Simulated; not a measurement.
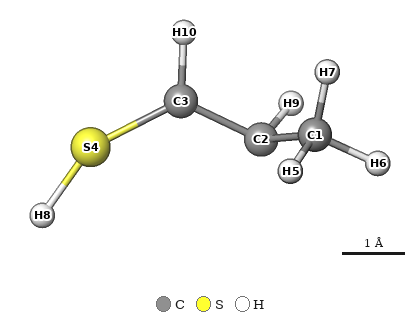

*The starting structure (ball-and-stick view, seen at an oblique angle; atoms are numbered from 1 in the order of the input).*

Bond lengths as drawn: C–C 1.46 to 1.49 Å, C–H 1.11 to 1.15 Å, C–S 1.65 Å and H–S 1.38 Å.

## Run report: C3H6S, geometry relaxation (part 1 of 2)

The run: geometry relaxation of C3H6S. Method and program: RKS PBE0-D4/6-31G.

It belongs to a series of runs on one base structure; here: end point B relaxed. Figures and captions count atoms from 1; the log counts them from 0 in places.

**Input file**
```yaml
crystal:
  periodic: [false, false, false]
  atoms:
    - { symbol: C, position_ang: [-0.5199, 0.9799, 0.0556] }
    - { symbol: C, position_ang: [-0.2195, -0.4052, 0.4238] }
    - { symbol: C, position_ang: [0.9246, -0.8787, -0.4089] }
    - { symbol: S, position_ang: [0.9001, -2.1334, -1.4871] }
    - { symbol: H, position_ang: [-0.8663, 1.0806, -1.0252] }
    - { symbol: H, position_ang: [-1.3958, 1.4068, 0.6582] }
    - { symbol: H, position_ang: [0.3139, 1.6959, 0.1899] }
    - { symbol: H, position_ang: [0.24558, -3.17418, -2.11382] }
    - { symbol: H, position_ang: [0.0842, -0.4197, 1.5211] }
    - { symbol: H, position_ang: [1.9117, -0.3435, -0.2143] }
basis:
  gaussian: { orbitals: "6-31G" }
hamiltonian:
  xc: pbe0
  dispersion: d4
relax:
  f_tol: 0.02
  max_steps: 50
```

Launched with:
```bash
dft run input.yaml --threads 1 --pin off --max-ram 2048MiB --backend cpu --events-out ev --progress --plain --runs-dir out
```

**Output**
```
The last accepted step is kept in [file] (removed where the run ends without a failure and the disk answers)
Engine: dft, aarch64-unknown-linux-gnu
Functional definition: PBE0
  parameter a = 0.25
  parameter kappa = 0.804
  parameter beta = 0.06672455060314922
  exchange = (1 - a)*pbe_x(kappa = kappa, mu = beta*pi^2/3) + a*exact_x
  correlation = pbe_c(beta = beta)
769 factors; integrals over basis functions are off by at most 1.8e-4 eV
mean field evaluation 1: about -14019.3860 eV, gradient 5.2e1 eV
mean field evaluation 2: about -13967.4743 eV, gradient 1.2e2 eV
mean field evaluation 4: about -14017.0627 eV, gradient 4.9e1 eV
mean field evaluation 8: about -14027.4917 eV, gradient 2.8e0 eV
mean field evaluation 16: about -14027.5268 eV, gradient 3.3e-3 eV
mean field -14027.52680868 eV, -515.5021020197 hartree, gradient 1.9e-5 eV, S^2 0.000000; 0 other end points of the search recorded, 0 dependent functions left out
the calculation of the forces begins
reference -14027.52682879 eV, -515.5021027589 hartree; 20, 20 occupied and 32, 32 virtual orbitals, 769 factors
relax step   1: F+E_penalty+E_count = -14027.67948664 eV  Δ(F+E_penalty+E_count) = +0.000e0 eV  max|allowed force component| = 5.109e0 eV/Å  Δτ_max = 0.0000 Å  (32 SCF iters, accepted)
these checks for a lower state are left out or cut short: starts, cluster_reference, orbital_swaps, neighbouring_geometries, increment
769 factors; integrals over basis functions are off by at most 1.7e-4 eV
mean field -14029.50576509 eV, -515.5748273265 hartree, gradient 6.9e-6 eV, S^2 0.000000; 0 other end points of the search recorded, 0 dependent functions left out
[... from here on the field's lines of each further geometry are left out, up to the last ...]
relax step   2: F+E_penalty+E_count = -14029.65582899 eV  Δ(F+E_penalty+E_count) = -1.976e0 eV  max|allowed force component| = 2.986e0 eV/Å  Δτ_max = 0.1944 Å  (34 SCF iters, accepted)
relax step   3: F+E_penalty+E_count = -14030.93412509 eV  Δ(F+E_penalty+E_count) = -1.278e0 eV  max|allowed force component| = 1.607e0 eV/Å  Δτ_max = 0.1951 Å  (31 SCF iters, accepted)
relax step   4: F+E_penalty+E_count = -14031.66973346 eV  Δ(F+E_penalty+E_count) = -7.356e-1 eV  max|allowed force component| = 1.330e0 eV/Å  Δτ_max = 0.1906 Å  (29 SCF iters, accepted)
relax step   5: F+E_penalty+E_count = -14032.35386160 eV  Δ(F+E_penalty+E_count) = -6.841e-1 eV  max|allowed force component| = 1.052e0 eV/Å  Δτ_max = 0.1908 Å  (28 SCF iters, accepted)
relax step   6: F+E_penalty+E_count = -14032.93495594 eV  Δ(F+E_penalty+E_count) = -5.811e-1 eV  max|allowed force component| = 1.002e0 eV/Å  Δτ_max = 0.1997 Å  (27 SCF iters, accepted)
relax step   7: F+E_penalty+E_count = -14033.38223484 eV  Δ(F+E_penalty+E_count) = -4.473e-1 eV  max|allowed force component| = 6.100e-1 eV/Å  Δτ_max = 0.1950 Å  (27 SCF iters, accepted)
relax step   8: F+E_penalty+E_count = -14033.68494775 eV  Δ(F+E_penalty+E_count) = -3.027e-1 eV  max|allowed force component| = 1.298e0 eV/Å  Δτ_max = 0.1950 Å  (27 SCF iters, accepted)
relax step   9: F+E_penalty+E_count = -14033.81337983 eV  Δ(F+E_penalty+E_count) = -1.284e-1 eV  max|allowed force component| = 3.564e-1 eV/Å  Δτ_max = 0.2000 Å  (26 SCF iters, accepted)
relax step  10: F+E_penalty+E_count = -14033.84771910 eV  Δ(F+E_penalty+E_count) = -3.434e-2 eV  max|allowed force component| = 3.086e-1 eV/Å  Δτ_max = 0.1199 Å  (27 SCF iters, accepted)
relax step  11: F+E_penalty+E_count = -14033.85881928 eV  Δ(F+E_penalty+E_count) = -1.110e-2 eV  max|allowed force component| = 1.674e-1 eV/Å  Δτ_max = 0.0366 Å  (26 SCF iters, accepted)
relax step  12: F+E_penalty+E_count = -14033.86508295 eV  Δ(F+E_penalty+E_count) = -6.264e-3 eV  max|allowed force component| = 1.545e-1 eV/Å  Δτ_max = 0.0884 Å  (26 SCF iters, accepted)
relax step  13: F+E_penalty+E_count = -14033.86738931 eV  Δ(F+E_penalty+E_count) = -2.306e-3 eV  max|allowed force component| = 4.200e-1 eV/Å  Δτ_max = 0.1694 Å  (26 SCF iters, accepted)
relax step  14: F+E_penalty+E_count = -14033.87795641 eV  Δ(F+E_penalty+E_count) = -1.057e-2 eV  max|allowed force component| = 2.060e-1 eV/Å  Δτ_max = 0.0381 Å  (26 SCF iters, accepted)
relax step  15: F+E_penalty+E_count = -14033.88774406 eV  Δ(F+E_penalty+E_count) = -9.788e-3 eV  max|allowed force component| = 1.458e-1 eV/Å  Δτ_max = 0.1300 Å  (27 SCF iters, accepted)
relax step  16: F+E_penalty+E_count = -14033.89748711 eV  Δ(F+E_penalty+E_count) = -9.743e-3 eV  max|allowed force component| = 2.725e-1 eV/Å  Δτ_max = 0.2000 Å  (26 SCF iters, accepted)
relax step  17: F+E_penalty+E_count = -14033.89813404 eV  Δ(F+E_penalty+E_count) = -6.469e-4 eV  max|allowed force component| = 3.886e-1 eV/Å  Δτ_max = 0.2000 Å  (27 SCF iters, accepted)
relax step  18: F+E_penalty+E_count = -14033.90888783 eV  Δ(F+E_penalty+E_count) = -1.075e-2 eV  max|allowed force component| = 1.019e-1 eV/Å  Δτ_max = 0.0820 Å  (24 SCF iters, accepted)
relax step  19: F+E_penalty+E_count = -14033.91138690 eV  Δ(F+E_penalty+E_count) = -2.499e-3 eV  max|allowed force component| = 1.951e-1 eV/Å  Δτ_max = 0.1216 Å  (26 SCF iters, accepted)
relax step  20: F+E_penalty+E_count = -14033.91307576 eV  Δ(F+E_penalty+E_count) = -1.689e-3 eV  max|allowed force component| = 1.191e-1 eV/Å  Δτ_max = 0.0609 Å  (23 SCF iters, accepted)
relax step  21: F+E_penalty+E_count = -14033.91586197 eV  Δ(F+E_penalty+E_count) = -2.786e-3 eV  max|allowed force component| = 7.097e-2 eV/Å  Δτ_max = 0.0361 Å  (24 SCF iters, accepted)
relax step  22: F+E_penalty+E_count = -14033.91535727 eV  Δ(F+E_penalty+E_count) = +5.047e-4 eV  max|allowed force component| = 2.047e-1 eV/Å  Δτ_max = 0.0243 Å  (24 SCF iters, rejected (line search))
relax step  23: F+E_penalty+E_count = -14033.91616276 eV  Δ(F+E_penalty+E_count) = -3.008e-4 eV  max|allowed force component| = 1.459e-2 eV/Å  Δτ_max = 0.0118 Å  (25 SCF iters, accepted)
relax step  24: F+E_penalty+E_count = -14033.91646441 eV  Δ(F+E_penalty+E_count) = -3.017e-4 eV  max|allowed force component| = 1.654e-2 eV/Å  Δτ_max = 0.0344 Å  (23 SCF iters, accepted)
the calculation of the forces begins
reference -14033.75798028 eV, -515.7310933524 hartree; 20, 20 occupied and 32, 32 virtual orbitals, 769 factors
relax step  25: F+E_penalty+E_count = -14033.91660780 eV  Δ(F+E_penalty+E_count) = -1.434e-4 eV  max|allowed force component| = 1.864e-2 eV/Å  Δτ_max = 0.0367 Å  (24 SCF iters, accepted)
```

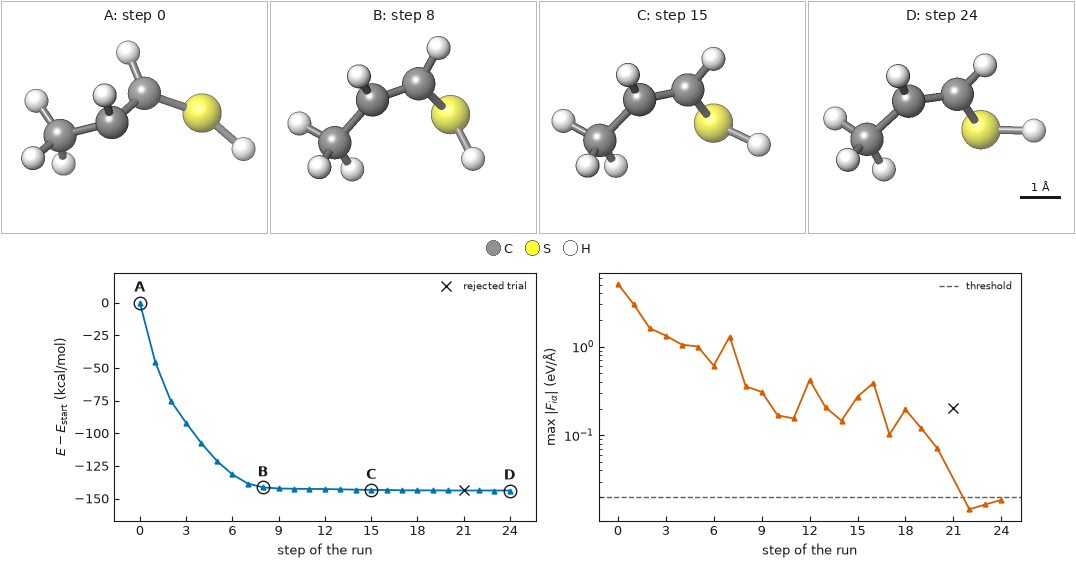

*Frames of the relaxation (ball-and-stick view, seen at a tilt) above the curves, on which the letters mark them (the first geometry is step 0 here and step 1 in the log).*

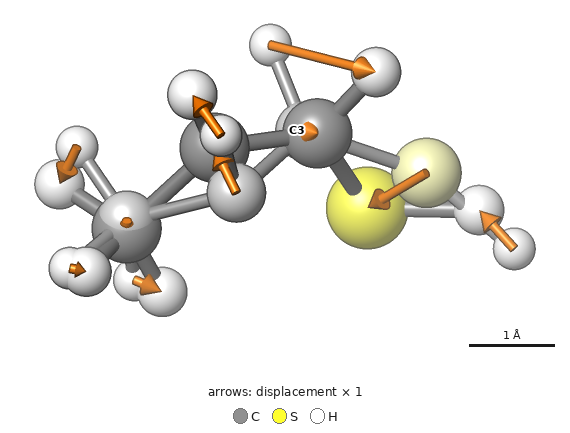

*Start (faint) and end (solid) with the displacements as orange arrows, at true length (ball-and-stick view, seen at a tilt). The two geometries are laid on each other by the best rigid fit.*

The largest move after the best rigid fit is that of H10, 1.63 Å. Largest moves by element: H 1.63 Å, S 0.98 Å, C 0.63 Å. Among the contacts that change: C3–S4 1.655 → 1.828 Å, C2–C3 1.492 → 1.336 Å, C3–H10 1.140 → 1.084 Å, C1–H6 1.146 → 1.096 Å. Among the angles that change: C3–S4–H8 151.0° → 96.4°, C1–C2–C3 108.5° → 126.6°, C1–C2–H9 108.0° → 116.7°. Over 24 geometry steps the energy falls by 143.8 kcal/mol. Largest force component: 5.1 eV/Å at the start, 0.019 eV/Å at the end. The line search rejected the trial step at point 21 (counted from 0) and went back. (Atoms are counted from 1 in the order of the input.)

```
769 factors; integrals over basis functions are off by at most 1.9e-4 eV
mean field -14033.75796156 eV, -515.7310926644 hartree, gradient 5.8e-5 eV, S^2 0.000000; 1 other end points of the search recorded, 0 dependent functions left out
the calculation of the forces begins
reference -14033.75798028 eV, -515.7310933524 hartree; 20, 20 occupied and 32, 32 virtual orbitals, 769 factors
Total energy: -14033.91662652 eV, -515.7369234943 hartree
Atom 0 at    -0.605873     0.988014    -0.078802 Å, force     0.000900     0.008575     0.001623 eV/Å
Atom 1 at     0.314276    -0.043746     0.488518 Å, force    -0.000074     0.002062    -0.001232 eV/Å
Atom 2 at     0.843760    -1.082474    -0.163399 Å, force    -0.009045     0.011941     0.005428 eV/Å
Atom 3 at     0.583887    -1.386694    -1.946786 Å, force     0.000235    -0.018393    -0.008091 eV/Å
Atom 4 at    -1.028015     0.666328    -1.035869 Å, force     0.001202     0.001712     0.006273 eV/Å
Atom 5 at    -1.431432     1.198001     0.611307 Å, force     0.010118    -0.002116    -0.009071 eV/Å
Atom 6 at    -0.080138     1.937820    -0.247402 Å, force    -0.009336    -0.011305     0.001766 eV/Å
Atom 7 at     0.674481    -2.756545    -1.883735 Å, force    -0.001169     0.018644     0.000358 eV/Å
Atom 8 at     0.590756     0.069274     1.536643 Å, force     0.001778    -0.006743    -0.005644 eV/Å
Atom 9 at     1.516877    -1.781457     0.318804 Å, force     0.005390    -0.004377     0.008590 eV/Å
Dipole moment:     0.007465    -0.100999     0.305487 e Å
```

**Trajectory as extended XYZ (Å, eV, eV/Å), 21 of the 25 frames kept, from step=1 to step=25**
```
10
Properties=species:S:1:pos:R:3:forces:R:3 step=1 energy=-14027.67949
C    -0.5199    0.9799    0.0556   -3.8676   2.1721  -1.2727
C    -0.2195   -0.4052    0.4238    3.4680  -1.1772   0.3553
C     0.9246   -0.8787   -0.4089   -3.2472   3.0076   5.1089
S     0.9001   -2.1334   -1.4871    4.0986  -2.4826  -3.4437
H    -0.8663    1.0806   -1.0252    0.4782  -0.0024   0.9476
H    -1.3958    1.4068    0.6582    1.0167  -0.4455  -0.6169
H     0.3139    1.6959    0.1899    0.0055  -0.1578   0.0038
H     0.2456   -3.1742   -2.1138   -1.8294   0.7596   0.3657
H     0.0842   -0.4197    1.5211    0.3800   0.2987  -0.9028
H     1.9117   -0.3435   -0.2143   -0.5028  -1.9724  -0.5453
10
Properties=species:S:1:pos:R:3:forces:R:3 step=2 energy=-14029.65583
C    -0.6078    0.9868    0.0211   -1.8346   0.5841  -0.4658
C    -0.1510   -0.3836    0.4543    2.9863  -0.1539  -0.4939
C     0.9404   -0.9344   -0.3294   -2.8988   1.7385   2.9532
S     1.0491   -2.1498   -1.5300    2.3027  -1.8185  -2.7622
H    -0.9012    1.0682   -1.0473    0.0108  -0.1891   0.4391
H    -1.4362    1.3964    0.6395    0.1989  -0.3264  -0.3497
H     0.2280    1.7073    0.1526   -0.1541  -0.2542  -0.0139
H     0.1153   -3.0329   -2.1430   -0.7885   1.4662   0.9644
H     0.1901   -0.3366    1.5196    0.2355   0.5290  -0.5538
H     1.9520   -0.5129   -0.1381   -0.0581  -1.5757   0.2826
10
Properties=species:S:1:pos:R:3:forces:R:3 step=3 energy=-14030.93412
C    -0.6769    0.9902   -0.0031   -0.0394  -0.4991   0.1924
C    -0.0723   -0.3486    0.4492    1.1807   0.8818  -0.9138
C     0.9230   -0.9591   -0.3027    0.0212   0.2092   1.1624
S     1.1998   -2.1424   -1.6223   -1.0060  -0.8891  -1.6067
H    -0.9350    1.0496   -1.0555   -0.3256  -0.1789  -0.2319
H    -1.4719    1.3736    0.6285   -0.4676  -0.1321   0.0177
H     0.1769    1.6933    0.1361   -0.4339  -0.1581  -0.0934
H     0.0100   -2.8994   -2.0789    0.9462   1.5662   0.8748
H     0.2563   -0.2635    1.4957    0.3771   0.5131  -0.1833
H     1.9687   -0.6851   -0.0478   -0.2526  -1.3132   0.7818
10
Properties=species:S:1:pos:R:3:forces:R:3 step=5 energy=-14032.35386
C    -0.7213    0.9672   -0.0352    0.8963  -0.2832   0.0695
C     0.0800   -0.2350    0.4071    0.5072   0.4861  -0.3065
C     0.9800   -1.0067   -0.2472    0.4627  -0.3050   0.2048
S     1.1795   -2.0503   -1.7733   -0.6693   0.3296  -0.5021
H    -1.0041    0.9919   -1.0736   -0.3123  -0.2048  -0.5042
H    -1.5287    1.2859    0.6048   -0.5473  -0.2219   0.2705
H     0.0810    1.7315    0.0930   -0.5968   0.0671  -0.2206
H    -0.0369   -2.7329   -2.0059    0.4237   0.8266   0.5038
H     0.3520   -0.1430    1.4645    0.3088   0.3571  -0.0988
H     1.9970   -1.0002    0.1650   -0.4730  -1.0517   0.5835
```

Time and hardware: the PBE0-D4/6-31G relaxation behind this (10 atoms in its input) took 62 s (wall time) on one thread of Arm Neoverse V1, with a peak memory of 0.12 GiB. The host was shared with other jobs. The program was a development build.
